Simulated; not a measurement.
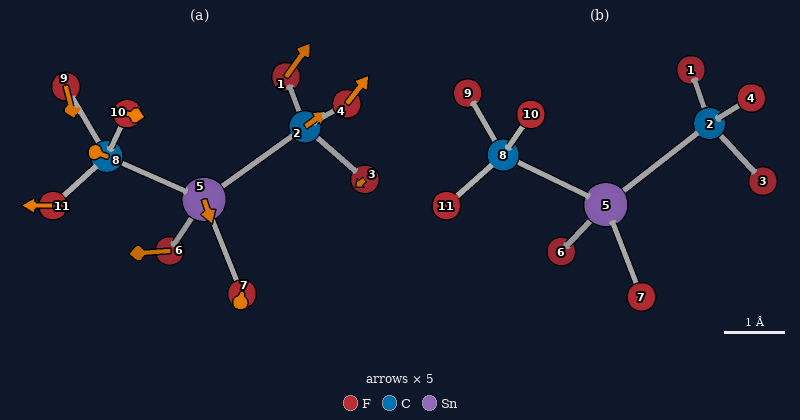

The structure of SnC2F8 before (left) and after (right) a relaxation, at one scale. The orange arrows give the displacements, magnified 5 times.

The picture is a ball-and-stick view, seen at a tilt.

Theory: RKS rPW86-PBE/def2-TZVPD.

The input:
```yaml
crystal:
  periodic: [false, false, false]
  atoms:
    - {symbol: F, position_ang: [-2.088897, 0.226075, 1.272625]}
    - {symbol: C, position_ang: [-1.087534, 0.879978, 1.280197]}
    - {symbol: F, position_ang: [-1.522304, 2.308709, 1.204527]}
    - {symbol: F, position_ang: [-0.448176, 0.917533, 2.359952]}
    - {symbol: Sn, position_ang: [0.151805, 0.447256, -0.425782]}
    - {symbol: F, position_ang: [-0.780949, 0.917718, -1.888956]}
    - {symbol: F, position_ang: [1.463830, 1.824754, -0.616501]}
    - {symbol: C, position_ang: [0.956685, -1.344808, -0.795986]}
    - {symbol: F, position_ang: [0.029062, -2.513139, -0.804709]}
    - {symbol: F, position_ang: [1.763655, -1.833819, 0.325774]}
    - {symbol: F, position_ang: [1.827890, -1.483339, -1.757753]}
basis:
  gaussian: {orbitals: def2-TZVPD}
hamiltonian: {xc: {name: rPW86-PBE}}
relax: {f_tol: 0.001, max_steps: 2}
output: {forces: true}
```

Command:
```bash
dft run in.yaml --threads 4 --pin off --events-out ev --progress --plain --max-ram 66560MiB --backend cuda --devices 0, --max-vram 37GiB
```

**What changed between the two?**

The relaxation stopped without meeting its thresholds, so the last structure isn't shown to be converged. The input was poor on purpose: steps. The largest move after the best rigid fit is that of F6, 0.19 Å. By element the largest moves are F 0.19 Å, C 0.14 Å, Sn 0.10 Å. Among the contacts that change: Sn5–C8 1.999 → 2.184 Å, C2–Sn5 2.153 → 2.267 Å, Sn5–F6 1.798 → 1.908 Å, F1–C2 1.196 → 1.272 Å. Among the angles between lasting bonds that change: F9–C8–F10 94.9° → 106.3°, Sn5–C8–F9 116.9° → 107.0°, F10–C8–F11 99.3° → 107.5°. Over 1 geometry step the energy falls by 1.944 eV. The largest force component goes from 7.5 to 3.7 eV/Å. The run took about 23 s of wall time on a shared GPU.

Hardware: one NVIDIA H100 GPU, with 4 threads of AMD EPYC 7R13. The host and GPU were shared, and the program was a development build.
